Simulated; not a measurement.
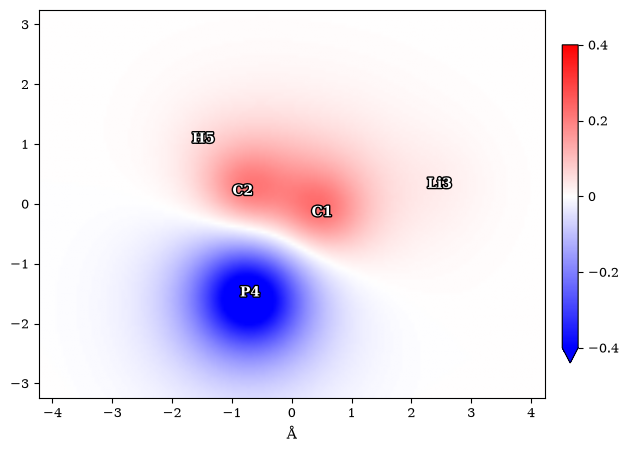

Figure. C2HLiP (charge +1). The LUMO on a plane 0.8 Å above the molecular plane (values in Å⁻³ᐟ²; the overall sign is arbitrary).

Geometry: B3LYP-D3(BJ)/def2-SVP.

All numbers below come from isolated molecule in a Gaussian basis; Kohn-Sham density functional theory, functional PBE0.

Input file:

```
crystal:
  periodic: [false, false, false]
  atoms:
    - {symbol: C, position_ang: [-0.039790, 0.454212, -0.235019]}
    - {symbol: C, position_ang: [0.487159, -0.620968, 0.431490]}
    - {symbol: Li, position_ang: [-1.289143, 1.249391, -1.611559]}
    - {symbol: P, position_ang: [1.210676, 0.808998, 1.009492]}
    - {symbol: H, position_ang: [0.426368, -1.711439, 0.495513]}
basis:
  gaussian:
    orbitals: def2-TZVPD
output: {forces: true, orbitals: {seedname: orbitals}}
total_charge: 1
hamiltonian:
  xc: pbe0
```

Command:

```sh
dft run input.yaml --threads 1 --pin off --max-ram 2610MiB --events-out events.jsonl --progress --plain --runs-dir runs
```

Describe this orbital and give its energy.

Answer. Its weight (Hirshfeld) is mainly on P4 (about 70 %), C1 (about 15 %) and C2 (about 15 %); it changes sign across the molecular plane (π type); π-bonding across C1–C2. Its energy is −7.58 eV.

The run behind this (5 atoms in its input) needed 5.7 s of wall time on one thread of Intel Xeon Platinum 8259CL (Skylake/Cascade Lake). The host was shared, and the program was a development build.
